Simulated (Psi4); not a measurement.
## CO$_{2}$: energy and gradient calculation

The run: energy and gradient calculation of CO$_{2}$, multiplicity 3. Method and program: PBE0/cc-pVTZ, UKS (Psi4 1.11).

The geometry is that of the parent species in another charge or spin state. The geometry comes from this level: PBE0-D4/def2-TZVP.

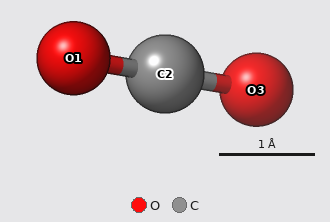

*The structure (ball-and-stick view, seen at a tilt; atoms are numbered from 1 in the order of the input).*

### Input (co2.in)
```
memory 2200 mb

molecule molecule1 {
  0 3
  O      0.70226002    -2.06339196     0.16673054
  C      0.00022677     0.00009449     0.00013228
  O     -0.70250569     2.06329747    -0.16684392
  units au
  symmetry c1
  no_reorient
  no_com
}

set {
  reference            uks
  puream               true
  e_convergence        1e-09
  d_convergence        1e-08
  scf_type             pk
  dft_radial_points    99
  dft_spherical_points 590
  maxiter              100
}

energy_value, wavefunction = gradient('pbe0/cc-pVTZ', return_wfn=True)
```

Machine: 1 thread of Intel Xeon @ 2.50GHz (Skylake/Cascade Lake), 189 GiB of memory available, shared host.

Launched with:
```bash
psi4 co2.in co2.out -n 1
```

### Output
```
Psi4 1.11 release

gradient() will perform analytic gradient computation.

   => Loading Basis Set <=

    Name: CC-PVTZ
    Role: ORBITAL
    Keyword: BASIS

         ---------------------------------------------------------
                                   SCF
                              UKS Reference
                        1 Threads,   2098 MiB Core
         ---------------------------------------------------------

  ==> Geometry <==

    Molecular point group: c1
    Full point group: C1

    Geometry (in Bohr), charge = 0, multiplicity = 3:

       Center              X                  Y                   Z               Mass
    ------------   -----------------  -----------------  -----------------  -----------------
         O            0.702260020000    -2.063391960000     0.166730540000    15.994914619570
         C            0.000226770000     0.000094490000     0.000132280000    12.000000000000
         O           -0.702505690000     2.063297470000    -0.166843920000    15.994914619570

  Running in c1 symmetry.

  Rotational constants: A = 37846833.88174  B =      0.39381  C =      0.39381 [cm^-1]
  Rotational constants: A = 1134619535692.41089  B =  11806.10878  C =  11806.10865 [MHz]
  Nuclear repulsion =   58.554711799711960

  Charge       = 0
  Multiplicity = 3
  Electrons    = 22
  Nalpha       = 12
  Nbeta        = 10

  ==> Algorithm <==

  SCF Algorithm Type is PK.
  DIIS enabled.
  MOM disabled.
  Fractional occupation disabled.
  Guess Type is SAD.
  Energy threshold   = 1.00e-09
  Density threshold  = 1.00e-08
  Integral threshold = 1.00e-12

  ==> Primary Basis <==

  Basis Set: CC-PVTZ
    Blend: CC-PVTZ
    Number of shells: 30
    Number of basis functions: 90
    Number of Cartesian functions: 105
    Spherical Harmonics?: true
    Max angular momentum: 3

  ==> DFT Potential <==

   => LibXC <=

    Version 7.1.2

   => Composite Functional: PBE0 <=

    PBE0 Hyb-GGA Exchange-Correlation Functional

    Deriv               =              1
    GGA                 =           TRUE
    Meta                =          FALSE

    Exchange Hybrid     =           TRUE
    MP2 Hybrid          =          FALSE

   => Exchange Functionals <=

    0.7500   Perdew, Burke & Ernzerhof

   => Exact (HF) Exchange <=

    0.2500               HF

   => Correlation Functionals <=

    1.0000   Perdew, Burke & Ernzerhof

   => LibXC Density Thresholds  <==

    XC_HYB_GGA_XC_PBEH:  1.00E-15

   => Molecular Quadrature <=

    Radial Scheme          =       TREUTLER
    Pruning Scheme         =           NONE
    Nuclear Scheme         =       TREUTLER

    Blocking Scheme        =         OCTREE
    BS radius alpha        =              1
    Pruning alpha          =              1
    Radial Points          =             99
    Spherical Points       =            590
    Total Points           =         167856
    Total Blocks           =           1304
    Max Points             =            256
    Max Functions          =             90
    Weights Tolerance      =       1.00E-15

  ==> Integral Setup <==

  Using in-core PK algorithm.
   Calculation information:
      Number of atoms:                   3
      Number of AO shells:              30
      Number of primitives:             78
      Number of atomic orbitals:       105
      Number of basis functions:        90

      Integral cutoff                 1.00e-12
      Number of threads:                 1

  Performing in-core PK
  Using 16773120 doubles for integral storage.
  We computed 108103 shell quartets total.
  Whereas there are 108345 unique shell quartets.

  ==> DiskJK: Disk-Based J/K Matrices <==

    J tasked:                  Yes
    K tasked:                  Yes
    wK tasked:                  No
    Memory [MiB]:             1187
    Schwarz Cutoff:          1E-12

  Cached 100.0% of DFT collocation blocks in 0.377 [GiB].

  Minimum eigenvalue in the overlap matrix is 1.6675320692E-03.
  Reciprocal condition number of the overlap matrix is 3.7192945164E-04.
    Using symmetric orthogonalization.

  ==> Pre-Iterations <==

  SCF Guess: Superposition of Atomic Densities via on-the-fly atomic UHF (no occupation information).

   -------------------------
    Irrep   Nso     Nmo
   -------------------------
     A         90      90
   -------------------------
    Total      90      90
   -------------------------

  ==> Iterations <==

                        Total Energy        Delta E     RMS |[F,P]|

   @UKS iter SAD:  -187.99866181403840   -1.87999e+02   0.00000e+00
   @UKS iter   1:  -188.10039301058887   -1.01731e-01   4.69686e-03 ADIIS/DIIS
   @UKS iter   2:  -188.11670115031080   -1.63081e-02   4.24496e-03 ADIIS/DIIS
   @UKS iter   3:  -188.16093927449123   -4.42381e-02   7.99368e-04 ADIIS/DIIS
   @UKS iter   4:  -188.16269864374632   -1.75937e-03   2.41190e-04 ADIIS/DIIS
   @UKS iter   5:  -188.16289511657340   -1.96473e-04   2.16314e-05 DIIS
   @UKS iter   6:  -188.16289885312446   -3.73655e-06   6.10213e-06 DIIS
   @UKS iter   7:  -188.16289920091455   -3.47790e-07   5.66263e-06 DIIS
   @UKS iter   8:  -188.16289929334559   -9.24310e-08   2.58867e-06 DIIS
   @UKS iter   9:  -188.16289932421222   -3.08666e-08   1.91339e-07 DIIS
   @UKS iter  10:  -188.16289932461567   -4.03446e-10   4.94336e-08 DIIS
   @UKS iter  11:  -188.16289932462945   -1.37845e-11   1.58227e-08 DIIS
   @UKS iter  12:  -188.16289932463283   -3.38218e-12   7.26233e-09 DIIS
  Energy and wave function converged.

  ==> Post-Iterations <==

   Electrons on quadrature grid:
      Nalpha   =   11.9999999876 ; deviation = -1.238e-08
      Nbeta    =    9.9999999866 ; deviation = -1.342e-08
      Ntotal   =   21.9999999742 ; deviation = -2.579e-08

   @Spin Contamination Metric:   5.448134034E-03
   @S^2 Expected:                2.000000000E+00
   @S^2 Observed:                2.005448134E+00
   @S   Expected:                1.000000000E+00
   @S   Observed:                1.000000000E+00

    Orbital Energies [Eh]
    ---------------------

    Alpha Occupied:

       1A    -19.323143     2A    -19.323113     3A    -10.323630
       4A     -1.219371     5A     -1.182621     6A     -0.612036
       7A     -0.591266     8A     -0.563559     9A     -0.543620
      10A     -0.479909    11A     -0.417744    12A     -0.091151

    Alpha Virtual:

      13A      0.042725    14A      0.045836    15A      0.231618
      16A      0.264940    17A      0.279482    18A      0.352479
      19A      0.516874    20A      0.530331    21A      0.545723
      22A      0.555497    23A      0.592433    24A      0.595435
      25A      0.732247    26A      0.754038    27A      0.976407
      28A      0.980135    29A      0.998061    30A      1.080203
      31A      1.231184    32A      1.360556    33A      1.361215
      34A      1.631321    35A      1.632004    36A      1.727818
      37A      1.830839    38A      1.857341    39A      1.928689
      40A      2.000798    41A      2.020712    42A      2.117888
      43A      2.135901    44A      2.452878    45A      2.538322
      46A      2.594866    47A      2.595910    48A      2.856032
      49A      2.861808    50A      2.918817    51A      2.920315
      52A      2.990744    53A      3.009277    54A      3.420511
      55A      3.451051    56A      3.579004    57A      3.946883
      58A      3.986155    59A      3.993357    60A      4.178720
      61A      4.206497    62A      4.579537    63A      4.980844
      64A      5.025123    65A      5.025133    66A      5.096338
      67A      5.096380    68A      5.166714    69A      5.167397
      70A      5.770968    71A      5.771464    72A      5.946537
      73A      6.132313    74A      6.161576    75A      6.228942
      76A      6.229436    77A      6.247247    78A      6.248479
      79A      6.487085    80A      6.522432    81A      6.626138
      82A      6.862580    83A      6.930177    84A      6.960963
      85A      7.302128    86A      7.410626    87A      7.432430
      88A      7.615631    89A     13.186494    90A     14.533577

    Beta Occupied:

       1A    -19.301908     2A    -19.301879     3A    -10.312630
       4A     -1.170651     5A     -1.133483     6A     -0.572467
       7A     -0.536560     8A     -0.526761     9A     -0.455381
      10A     -0.397578

    Beta Virtual:

      11A     -0.249279    12A      0.064811    13A      0.068453
      14A      0.119085    15A      0.240549    16A      0.285923
      17A      0.300490    18A      0.387259    19A      0.523691
      20A      0.551677    21A      0.567358    22A      0.572476
      23A      0.622794    24A      0.623820    25A      0.762471
      26A      0.785255    27A      1.004174    28A      1.009695
      29A      1.032505    30A      1.101236    31A      1.250847
      32A      1.399613    33A      1.402121    34A      1.675999
      35A      1.677987    36A      1.759347    37A      1.863959
      38A      1.888770    39A      1.941721    40A      2.030291
      41A      2.055666    42A      2.140125    43A      2.158396
      44A      2.479688    45A      2.553819    46A      2.635625
      47A      2.635698    48A      2.907824    49A      2.908378
      50A      2.945050    51A      2.946043    52A      3.014129
      53A      3.042592    54A      3.462908    55A      3.496958
      56A      3.599992    57A      4.001632    58A      4.014684
      59A      4.036794    60A      4.217406    61A      4.244426
      62A      4.608654    63A      5.010973    64A      5.079067
      65A      5.079664    66A      5.150908    67A      5.151514
      68A      5.202706    69A      5.204670    70A      5.817769
      71A      5.819917    72A      5.968394    73A      6.169050
      74A      6.193723    75A      6.304558    76A      6.309359
      77A      6.313657    78A      6.318256    79A      6.530518
      80A      6.557139    81A      6.648872    82A      6.883832
      83A      6.967999    84A      6.992896    85A      7.318149
      86A      7.438873    87A      7.460780    88A      7.643729
      89A     13.214691    90A     14.561300

    Final Occupation by Irrep:
              A
    DOCC [    10 ]
    SOCC [     2 ]
    NA   [    12 ]
    NB   [    10 ]

  @UKS Final Energy:  -188.16289932463283

   => Energetics <=

    Nuclear Repulsion Energy =             58.5547117997119599
    One-Electron Energy =                -372.9280742122418246
    Two-Electron Energy =                 143.2014821556311119
    DFT Exchange-Correlation Energy =     -16.9910190677341006
    Empirical Dispersion Energy =           0.0000000000000000
    VV10 Nonlocal Energy =                  0.0000000000000000
    Total Energy =                       -188.1628993246328321

  UHF NO Occupations:
  HONO-2 :   10  A 1.9988374
  HONO-1 :   11  A 1.0000000
  HONO-0 :   12  A 1.0000000
  LUNO+0 :   13  A 0.0011626
  LUNO+1 :   14  A 0.0007670
  LUNO+2 :   15  A 0.0004142
  LUNO+3 :   16  A 0.0001937

Computation Completed

Properties will be evaluated at   0.000000,   0.000000,   0.000000 [a0]

Properties computed using the SCF density matrix

 Multipole Moments:

 ------------------------------------------------------------------------------------
     Multipole            Electronic (a.u.)      Nuclear  (a.u.)        Total (a.u.)
 ------------------------------------------------------------------------------------

 L = 1.  Multiply by 2.5417464519 to convert [e a0] to [Debye]
 Dipole X            :         -0.0007093           -0.0006047           -0.0013140
 Dipole Y            :         -0.0003279           -0.0001890           -0.0005169
 Dipole Z            :         -0.0005955           -0.0001134           -0.0007088
 Magnitude           :                                                    0.0015800

 ------------------------------------------------------------------------------------

	total time  =         23 seconds =       0.38 minutes

         ------------------------------------------------------------
                                   SCF GRAD
         ------------------------------------------------------------

  ==> Geometry <==

    Molecular point group: c1
    Full point group: C1

    Geometry (in Bohr), charge = 0, multiplicity = 3:

       Center              X                  Y                   Z               Mass
    ------------   -----------------  -----------------  -----------------  -----------------
         O            0.702260020000    -2.063391960000     0.166730540000    15.994914619570
         C            0.000226770000     0.000094490000     0.000132280000    12.000000000000
         O           -0.702505690000     2.063297470000    -0.166843920000    15.994914619570

  Nuclear repulsion =   58.554711799711960

  ==> Basis Set <==

  Basis Set: CC-PVTZ
    Blend: CC-PVTZ
    Number of shells: 30
    Number of basis functions: 90
    Number of Cartesian functions: 105
    Spherical Harmonics?: true
    Max angular momentum: 3

  ==> DirectJKGrad: Integral-Direct SCF Gradients <==

    Gradient:                    1
    J tasked:                  Yes
    K tasked:                  Yes
    wK tasked:                  No
    Integrals threads:           1
    Schwarz Cutoff:          1E-12

  ==> DFT Potential <==

   => LibXC <=

    Version 7.1.2

   => Composite Functional: PBE0 <=

    PBE0 Hyb-GGA Exchange-Correlation Functional

    Deriv               =              1
    GGA                 =           TRUE
    Meta                =          FALSE

    Exchange Hybrid     =           TRUE
    MP2 Hybrid          =          FALSE

   => Exchange Functionals <=

    0.7500   Perdew, Burke & Ernzerhof

   => Exact (HF) Exchange <=

    0.2500               HF

   => Correlation Functionals <=

    1.0000   Perdew, Burke & Ernzerhof

   => LibXC Density Thresholds  <==

    XC_HYB_GGA_XC_PBEH:  1.00E-15

   => Molecular Quadrature <=

    Radial Scheme          =       TREUTLER
    Pruning Scheme         =           NONE
    Nuclear Scheme         =       TREUTLER

    Blocking Scheme        =         OCTREE
    BS radius alpha        =              1
    Pruning alpha          =              1
    Radial Points          =             99
    Spherical Points       =            590
    Total Points           =         167856
    Total Blocks           =           1304
    Max Points             =            256
    Max Functions          =             90
    Weights Tolerance      =       1.00E-15

  -Total Gradient:
     Atom            X                  Y                   Z
    ------   -----------------  -----------------  -----------------
       1       -0.060060274193     0.177425405598    -0.014172090605
       2       -0.000600148427    -0.000217378846    -0.000322047866
       3        0.060660439696    -0.177208019972     0.014494147688

	total time  =         16 seconds =       0.27 minutes

    Psi4 run time: 0:00:39.21
```

### Results in brief

```json
{"quantity": "outcome", "value": "converged"}
{"quantity": "total energy", "value": "−188.162899 hartree"}
{"quantity": "basis functions", "value": "90"}
{"quantity": "largest force", "value": "9.660 eV/Å"}
{"quantity": "⟨S²⟩", "value": "2.005"}
{"quantity": "dipole moment", "value": "0.00 D"}
{"quantity": "wall time", "value": "42 s"}
{"quantity": "peak memory", "value": "0.74 GiB"}
```
